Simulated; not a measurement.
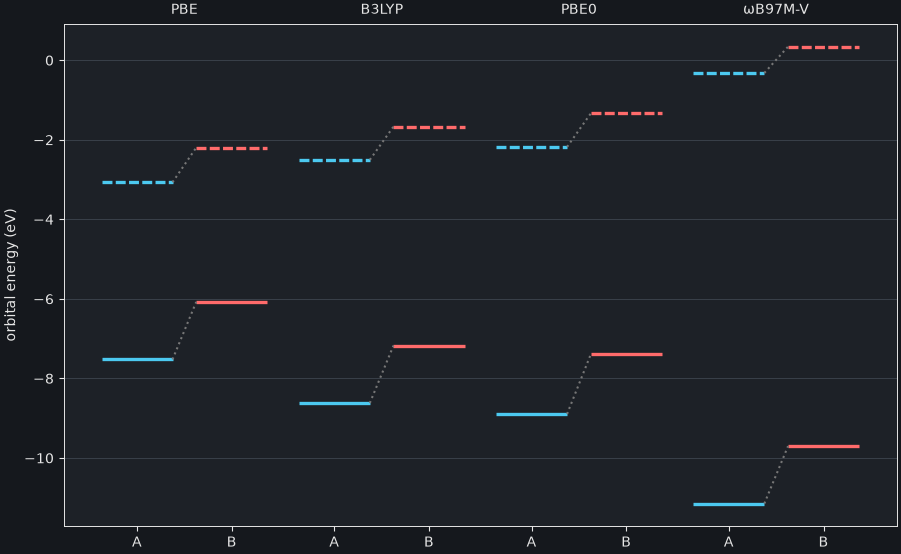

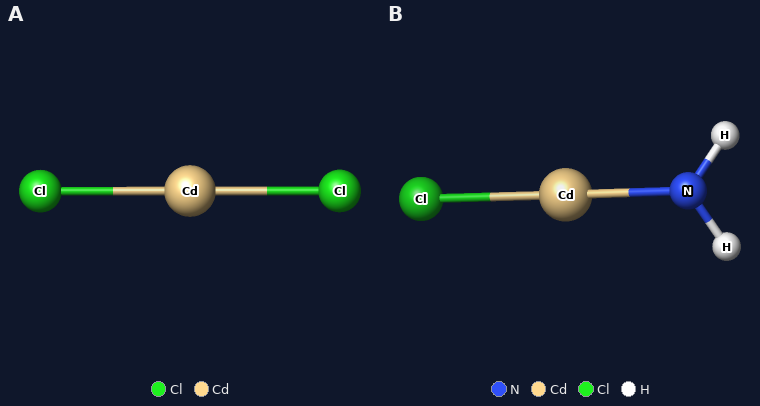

One change: A, CdCl₂ (SMILES [Cl][Cd][Cl]), becomes B, CdNH₂Cl (SMILES [NH2][Cd][Cl]). Cl on Cd is replaced by NH₂. HOMO (solid) and LUMO (dashed) computed in def2-TZVPP at PBE0-D4/def2-TZVP geometries, both minima by their frequencies, gas phase. Empty levels above zero depend strongly on the basis.

What does the change do to HOMO and LUMO?

Answer. PBE: the HOMO rises by 1.44 eV, the LUMO rises by 0.87 eV, and the separation goes from 4.45 to 3.88 eV. B3LYP: the HOMO rises by 1.45 eV, the LUMO rises by 0.84 eV, and the separation goes from 6.11 to 5.51 eV. PBE0: the HOMO rises by 1.50 eV, the LUMO rises by 0.84 eV, and the separation goes from 6.72 to 6.06 eV. ωB97M-V: the HOMO rises by 1.44 eV, the LUMO rises by 0.66 eV, and the separation goes from 10.83 to 10.04 eV.

Do the functionals agree on the effect?

Answer. They agree on the direction for both levels; the HOMO shift lies between 1.44 and 1.50 eV and the LUMO shift between 0.66 and 0.87 eV, while the separations themselves differ by up to 6.4 eV between functionals.

Caveats: core potentials past krypton.
